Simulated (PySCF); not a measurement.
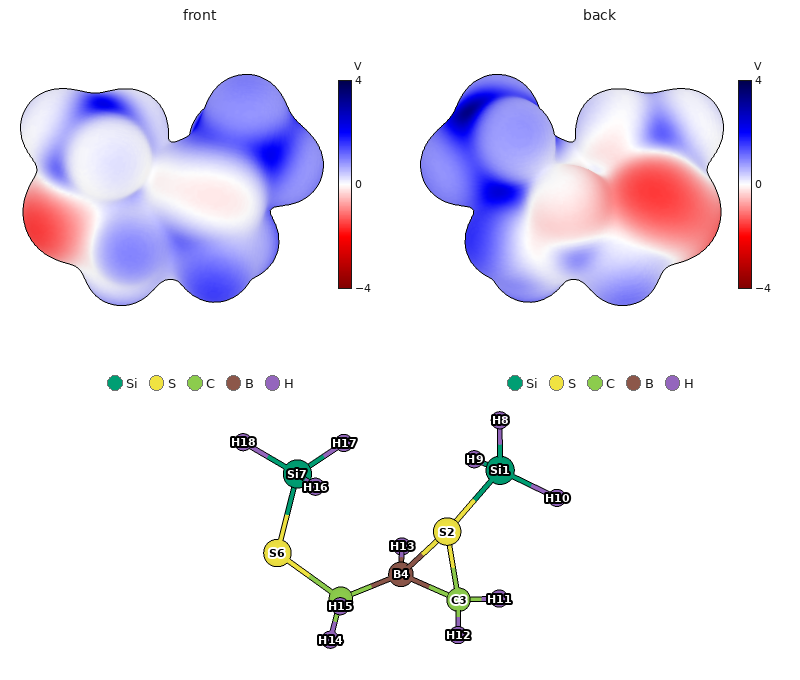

The picture shows: C$_{2}$H$_{11}$BS$_{2}$Si$_{2}$. The molecular electrostatic potential painted on the density surface at 0.004 e/bohr³, seen from the front and from behind; the colour scale runs from red (negative) to blue (positive). The bare structure is drawn below in the same view.

Geometry: GFN2-xTB.

The calculation used PySCF 2.14.0, wB97X-D/def2-SVPD, SCF density, gas phase.

Input file:

```
{"job": {"kind": "uv", "xc": "wB97X-D", "basis": "def2-SVPD", "nstates": 8, "ntriplets": 3}, "charge": 0, "multiplicity": 1}
Si     2.046104     1.814384    -0.526018
S      0.960307     0.323589     0.625924
C      1.619001    -1.260761    -0.046067
B      0.293278    -1.010183    -0.829155
C     -1.029844    -1.765117    -0.370919
S     -2.593096    -1.065190    -1.046633
Si    -2.601037     0.911971    -0.260698
H      1.715041     3.035917     0.188346
H      1.590827     1.804350    -1.908004
H      3.451251     1.434750    -0.418290
H      2.599219    -1.113259    -0.485256
H      1.658137    -1.979837     0.764578
H      0.329046    -0.488599    -1.880712
H     -1.032204    -2.789340    -0.748175
H     -1.154278    -1.820132     0.711823
H     -2.323506     0.857101     1.170369
H     -1.592716     1.740513    -0.922626
H     -3.944287     1.376161    -0.559664
```

Run with:

```sh
OMP_NUM_THREADS=1 python probes_run.py task.json out
```

Question: Describe the electrostatic potential map.

Answer: The most negative region (about −1.5 V, or −35 kcal/mol for a unit charge) lies over S6, the most positive (about +2.8 V, or +65 kcal/mol for a unit charge) over Si1.

Timing: the TDDFT wB97X-D/def2-SVPD run behind this (18 atoms in its input) needed 2.5 min of wall time on one thread of Arm Neoverse N1, with a peak memory of 1.1 GiB. The host was shared with other jobs, which can slow a run.
